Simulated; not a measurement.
# Sn5GeO6: the cost of one run

Computed with an electronic-structure code (DFT PBE, scalar-relativistic, plane waves, PAW, unless a step names another level, unless a step's input says otherwise).

1 further run of the same task is left out (set aside as unsound or not needed). Runs told in other sessions of the task aren't counted.

## 1. The system as given

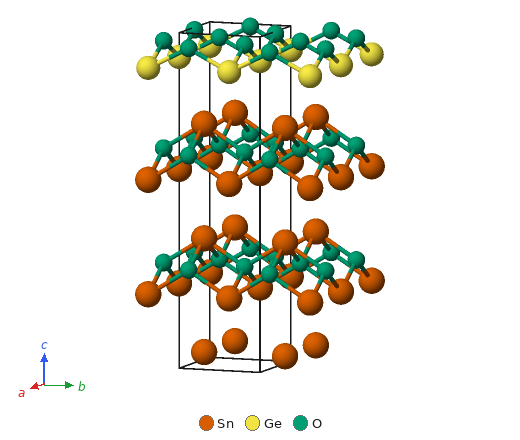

The starting structure, seen slightly off an axis (tin orange, germanium yellow, oxygen teal). 2×2×1 cells are drawn. Atoms on the faces are drawn again on the opposite ones.

As a file:

```xyz
12
Lattice="3.8300 0.0000 0.0000 0.0000 3.8300 0.0000 0.0000 0.0000 14.9735" Properties=species:S:1:pos:R:3 pbc="T T T"
Sn    1.9150    1.9150    1.0596
Sn    1.9150    1.9150    6.1351
Sn    1.9150    1.9150   11.2483
Sn    0.0000    0.0000    3.7907
Sn    0.0000    0.0000    8.8996
Ge    0.0000    0.0000   13.8957
O     0.0000    1.9150   14.8611
O     0.0000    1.9150    4.9616
O     0.0000    1.9150   10.0698
O     1.9150    0.0000   14.8611
O     1.9150    0.0000    4.9616
O     1.9150    0.0000   10.0698
```

It is the end of an earlier relaxation with the same method, from a generated guess; it is a trial structure. At a tolerance of 0.02 Å it has space group P4mm (No. 99); it has 18.30 Å³/atom, an uncorrected energy of -1.22 eV/atom over the elements and, on its mesh, gap 0.70 eV.

## 2. Band edges anywhere in the zone

input.yaml reads:

```yaml
crystal:
  lattice:
    - [3.8300161, 0.0, 0.0]
    - [0.0, 3.8300161, 0.0]
    - [0.0, 0.0, 14.9734702]
  atoms:
    - { symbol: Sn, position: [0.5, 0.5, 0.070767] }
    - { symbol: Sn, position: [0.5, 0.5, 0.409733] }
    - { symbol: Sn, position: [0.5, 0.5, 0.751218] }
    - { symbol: Sn, position: [0.0, 0.0, 0.253164] }
    - { symbol: Sn, position: [0.0, 0.0, 0.594359] }
    - { symbol: Ge, position: [0.0, 0.0, 0.928022] }
    - { symbol: O, position: [0.0, 0.5, 0.992497] }
    - { symbol: O, position: [0.0, 0.5, 0.33136] }
    - { symbol: O, position: [0.0, 0.5, 0.672512] }
    - { symbol: O, position: [0.5, 0.0, 0.992497] }
    - { symbol: O, position: [0.5, 0.0, 0.33136] }
    - { symbol: O, position: [0.5, 0.0, 0.672512] }
basis:
  ecutwfc: 420
kpoints:
  mp_grid: { grid: [8, 8, 2] }
  band_path: { path: [VBM, CBM], npoints: 2 }
hamiltonian:
  xc: pbe
scf:
  occupations: { method: gaussian, width: 0.02 }
output:
  forces: false
  stress: false
  eigenvalues: true
checkpoint:
  read: start.run
  write: ck
  compress: false
  write_wavefunctions: false
  write_every: 100000
```

Command:

```sh
$ dft run input.yaml --threads 4 --pin off --max-ram 8192MiB --backend cpu --events-out ev --progress --plain --runs-dir out
```

What time and memory should one allow on 4 threads of Intel Xeon Gold 6455B (Sapphire Rapids), shared host?

About 27 s, with a peak of 0.94 GiB.
